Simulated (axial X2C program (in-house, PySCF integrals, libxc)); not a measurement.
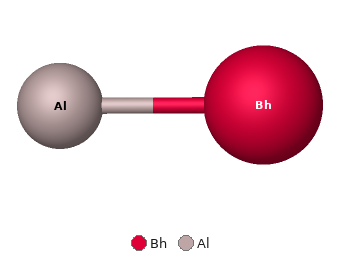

Figure 1. The molecule at the reference distance of 2.528 Å.

## Relativistic diatomic calculation for BhAl

System: BhAl, single determinant with Ω = 1 (not the lowest found).
Method: PBE0, two-component X2C with atomic mean-field Coulomb and Gaunt terms, Bh dyall-v3z, Al dyall-v3z (cores contracted) (axial X2C program (in-house, PySCF integrals, libxc)).

**The input**
```
{"zs": [107, 13], "q": 0, "bas": ["dyall-v3z", "dyall-v3z"], "levels": ["PBE0", "HF", "B97-3", "PW91"], "cc": false, "r0": 2.67, "npts": 10, "nst": 2, "ntry": 6}
```

The line is the task of a batch: nuclear charges, charge, bases, the levels to run, a first guess of the distance and further settings. This report covers PBE0 with spin-orbit coupling. The log is that of the reference distance 2.528 Å, started from orbitals converged before.

Hardware: 1 thread of Arm Neoverse N1, 90 GiB of memory available, shared host.

Launched within a batch (the task file carries these settings):
```bash
python <driver script> task.json out
```

**The program's output**
```
two-component X2C + atomic mean field  PBE0
basis functions 252  fitting functions 1249  grid points 5082
iter        total energy     max residual
   1     -41954.030934092     9.71e-06
   2     -41954.030934096     1.97e-05
   3     -41954.030934103     5.51e-06
   4     -41954.030934106     4.27e-06
   5     -41954.030934110     2.17e-06
   6     -41954.030934110     8.11e-07
converged
one-electron -57090.89032654  Coulomb 15572.68054130  exact exchange -165.16629893  xc functional -509.04859971  nuclear repulsion 291.17306186  atomic mean-field constant -52.77931209
```

**The points of the curve**

```tsv
R (Å)	E (hartree)	dipole (D; origin at the first atom, positive when the second is positive)	highest filled (eV)	lowest empty (eV)
2.376	−41954.026659	−0.49	−4.83	−3.17
2.452	−41954.029918	−0.44	−4.70	−3.09
2.528	−41954.030934	−0.38	−4.57	−3.01
2.616	−41954.030132	−0.31	−4.44	−2.94
2.705	−41954.027900	−0.26	−4.34	−2.88
2.819	−41954.023812	−0.20	−4.22	−2.81
```

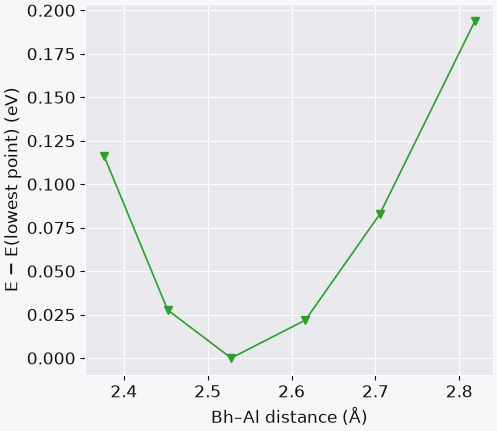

Figure 2. Energy at 6 bond lengths, for one set of occupations held fixed; the line joins the points. A polynomial of degree 4 through 6 points gives rₑ = 2.534 Å, ωₑ = 284.9 cm⁻¹, ωₑxₑ = 1.7 cm⁻¹ and Bₑ = 0.1070 cm⁻¹. The minimum lies 1.19 eV below Bh + Al, each computed as one determinant at the same level.

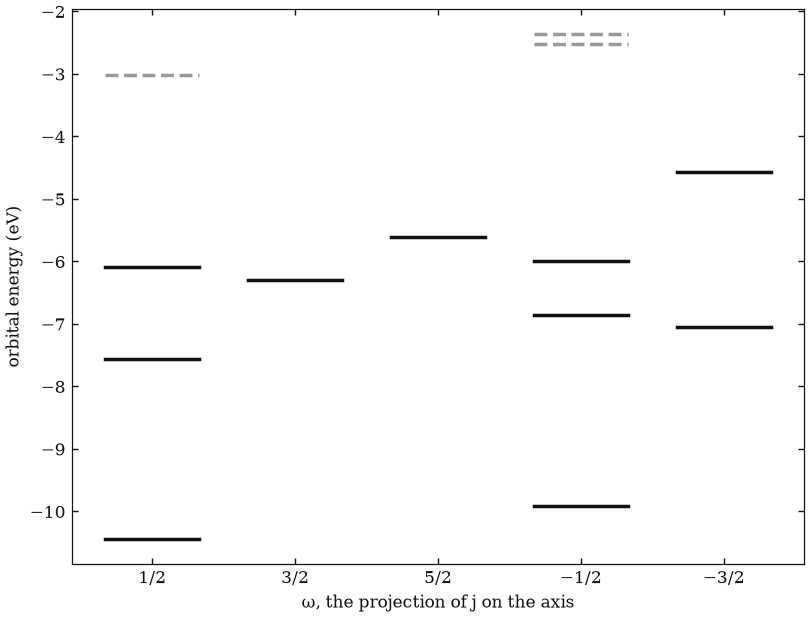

Figure 3. Orbital energies near the frontier at 2.53 Å, filled (solid) and empty (dashed). The highest filled spinor (−3/2; 57 % Bh d, 34 % Al p) lies at −4.57 eV, the lowest empty one (1/2; 51 % Bh d, 37 % Al p) at −3.01 eV.

**Summary**

| quantity | value |
| --- | --- |
| outcome | converged |
| bond length rₑ | 2.534 Å |
| ωₑ | 284.9 cm⁻¹ |
| energy at the minimum | −41954.03094 hartree |
| depth below the fragments | 1.19 eV |
| wall time | 21 s |

**Notes**

Caveats: 6 of the 10 points asked for were kept.
